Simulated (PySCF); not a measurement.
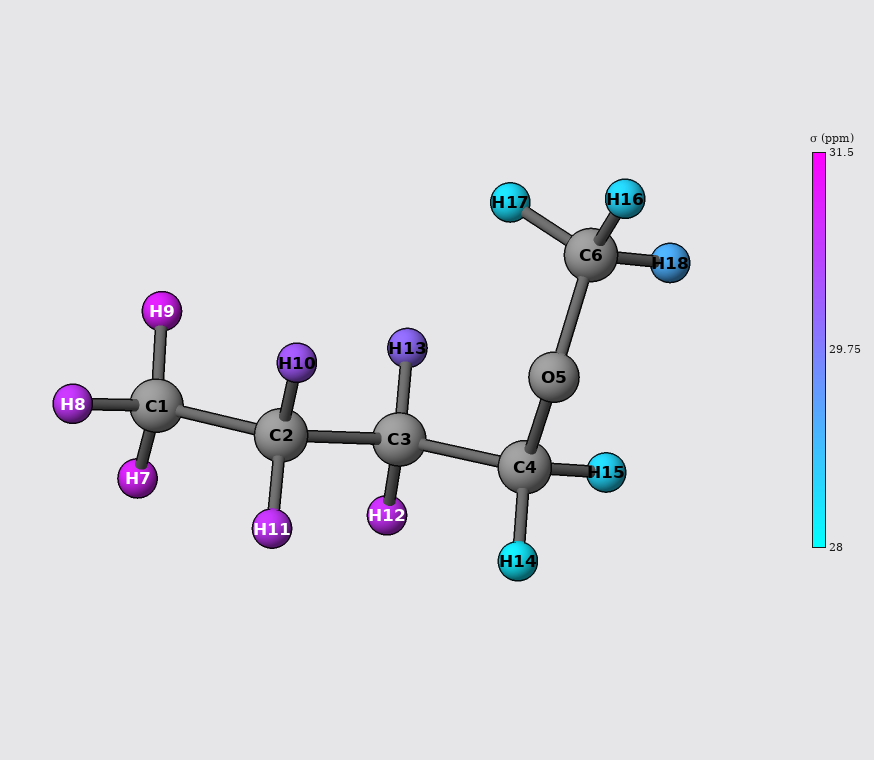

Atoms are coloured by their isotropic NMR shieldings (H only, the others grey). Computed geometry: PBE0-D3(BJ)/def2-TZVP optimisation. No frequency run is at hand to confirm it as a minimum. Level of theory: GIAO WP04/pcSseg-2 NMR shielding, non-relativistic, IEF-PCM chloroform (PySCF 2.14.0).

List the isotropic NMR shieldings of the H atoms.

| atom | σ (ppm) |
| --- | --- |
| H7 | 31.00 |
| H8 | 30.73 |
| H9 | 31.04 |
| H10 | 30.26 |
| H11 | 30.75 |
| H12 | 30.80 |
| H13 | 30.01 |
| H14 | 28.28 |
| H15 | 28.49 |
| H16 | 28.52 |
| H17 | 28.40 |
| H18 | 29.08 |

The WP04/pcSseg-2 NMR shielding run behind this (18 atoms in its input) took 32 s (wall time) on 2 threads of Intel Xeon 6975P-C, with a peak memory of 2.4 GiB. The host was shared with other jobs.
